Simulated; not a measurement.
# CH$_{6}$ClGeN (SMILES [CH3][GeH]([NH2])[Cl]): what the fields show

Input file:

```
crystal:
  periodic: [false, false, false]
  atoms:
    - {symbol: C, position_ang: [-0.737010, 1.250482, -0.288553]}
    - {symbol: Ge, position_ang: [-0.061296, -0.560874, -0.348392]}
    - {symbol: N, position_ang: [1.507287, -0.659983, 0.573847]}
    - {symbol: Cl, position_ang: [-1.607669, -1.823162, 0.540475]}
    - {symbol: H, position_ang: [-0.899771, 1.547430, 0.748228]}
    - {symbol: H, position_ang: [-0.017523, 1.929536, -0.747941]}
    - {symbol: H, position_ang: [-1.685582, 1.311178, -0.821685]}
    - {symbol: H, position_ang: [0.178522, -1.143543, -1.746555]}
    - {symbol: H, position_ang: [1.948346, -1.569103, 0.564140]}
    - {symbol: H, position_ang: [1.457796, -0.333362, 1.529237]}
basis:
  gaussian: {orbitals: def2-TZVPP}
hamiltonian: {xc: pbe0, dispersion: d4}
output: {orbitals: {seedname: orbitals}}
```

Run with:

```sh
dft run in.yaml --threads 4 --pin off --events-out ev --progress --plain --max-ram 10444MiB
```

Geometry: PBE0-D4/def2-TZVP.

All numbers below come from RKS PBE0-D4/def2-TZVPP.

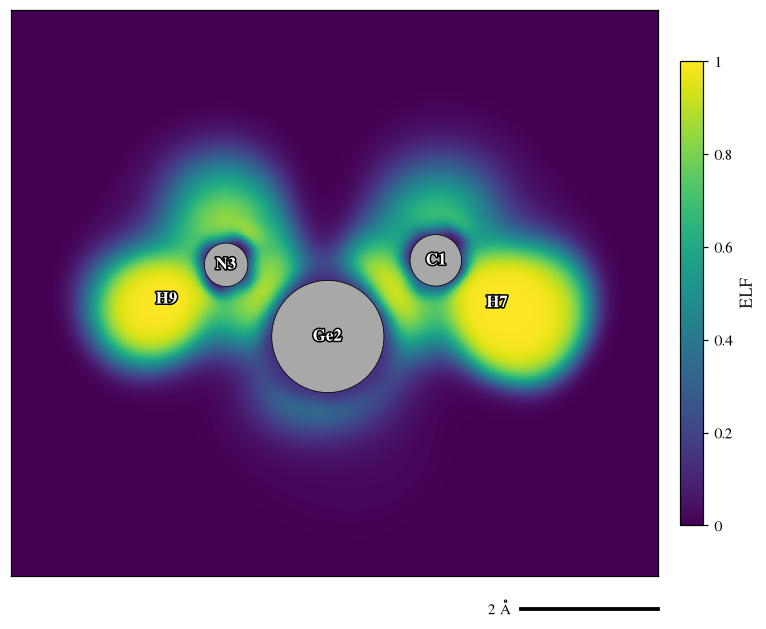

Figure 1. ELF on the plane of atoms C1, Ge2 and N3. Grey discs cover the atomic cores.

> What do the fields say about this system?

The plane passes through C, Ge, N and H nuclei. Ge–N (1.82 Å): the ELF peaks at about 0.85 in the valence shell of N, 0.7 Å from its nucleus, and is about 0.50 at the midpoint. C–Ge (1.93 Å): the ELF peaks at about 0.90 between the atoms: a shared electron pair. N–H (1.01 Å): the ELF climbs to about 1 towards the hydrogen, as it does in any bond to H (a covalent bond by its length). C–H (1.09 Å): the ELF climbs to about 1 towards the hydrogen: a covalent bond by its length.

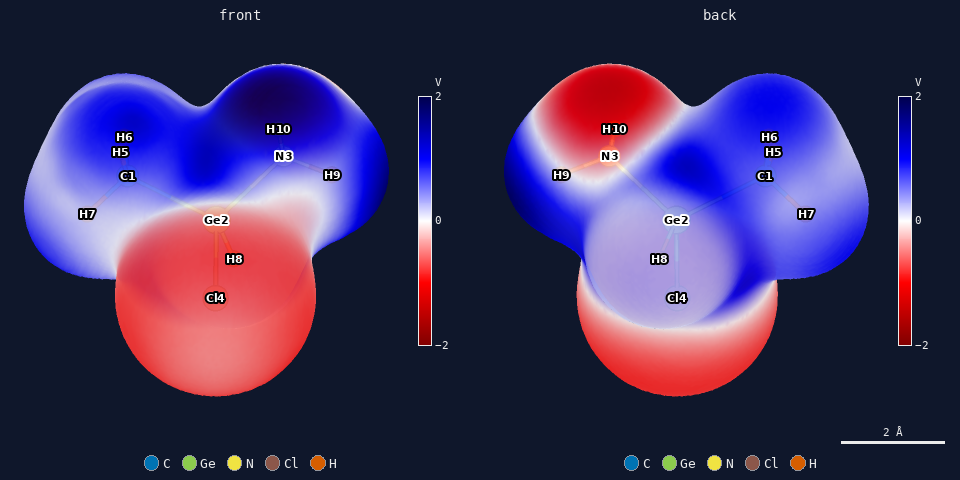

Figure 2. The molecular electrostatic potential painted on the density surface at 0.002 e/bohr³, seen from the front and from behind; red is negative and blue positive.

> Which sites attract a positive test charge, and which a negative one?

A positive charge is drawn to the negative regions and a negative charge to the positive ones. The most negative region (about −1.2 V) lies over N3, the most positive (about +1.8 V) over H9 and H10. N3 is a likely acceptor of a hydrogen bond.

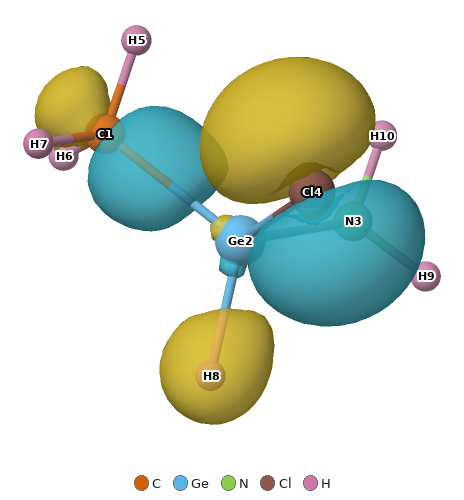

Figure 3. The HOMO−1 at ±0.15 Å⁻³ᐟ² (yellow and cyan are the two phases), seen at an oblique angle.

> What is the character of this orbital?

By Hirshfeld shares it lies mainly on Cl4 (about 70 %), Ge2 (about 10 %), C1 (about 10 %) and H8 (about 5 %); largely a lone pair of Cl4. Its energy is −8.38 eV.

Run time: the PBE0-D4/def2-TZVPP single point behind this (10 atoms in its input) took 3.6 s (wall time) on 4 threads of Arm Neoverse V1. The host was shared with other jobs. The program was a development build.
